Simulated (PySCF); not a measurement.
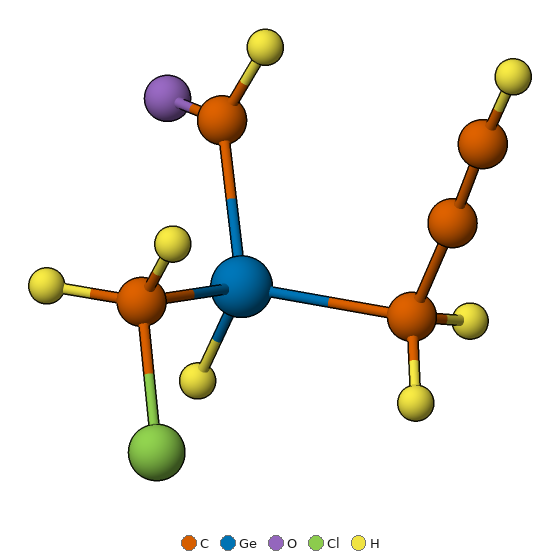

Structure of C₅H₇ClGeO, SMILES C#C[CH2][Ge@H]([CH]=O)[CH2]Cl, singlet.

Vertical TDDFT excitations, B3LYP/def2-SVPD, PySCF, at a GFN2-xTB geometry (no frequency check), gas phase.

Where does it absorb, and how strongly?

Answer. The lowest singlet lies at 3.17 eV (391 nm, f = 0.004); the brightest of the first 8 is S4 at 5.39 eV (230 nm), f = 0.037, mainly HOMO−3 → LUMO (94 %). No singlet lies below 3.1 eV (beyond 400 nm), so at this level no vertical transition falls in the visible.


```csv
state,E (eV),λ (nm),f,main character
S1,3.17,391,0.004,HOMO → LUMO (95 %)
S2,4.73,262,0.023,HOMO−1 → LUMO (97 %)
S3,5.10,243,0.000,HOMO−2 → LUMO (99 %)
S4,5.39,230,0.037,HOMO−3 → LUMO (94 %)
S5,5.75,216,0.000,HOMO−4 → LUMO (99 %)
S6,5.95,208,0.035,HOMO → LUMO+1 (94 %)
S7,6.13,202,0.016,HOMO → LUMO+2 (89 %)
S8,6.30,197,0.001,HOMO → LUMO+4 (74 %)
```

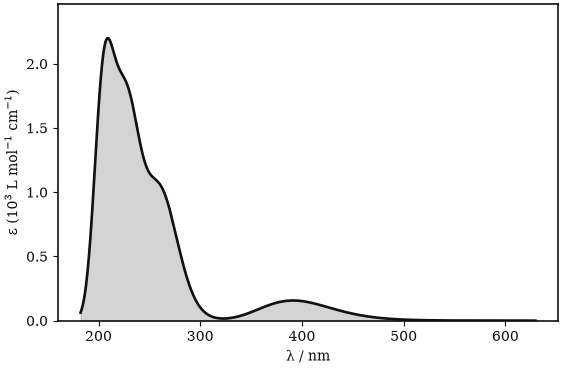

The lowest 8 singlet states are shown; each is broadened by a Gaussian of 1/e half-width 0.40 eV.

Caveats: the tight-binding geometry is rougher than a DFT one and adds to the error; one conformer of a flexible molecule; core orbitals are frozen in the response.

The TDDFT B3LYP/def2-SVPD run behind this (15 atoms in its input) needed 1.9 min (wall time) on one thread of Arm Neoverse N1, with a peak memory of 1.1 GiB. The host was shared with other jobs, which can slow a run.
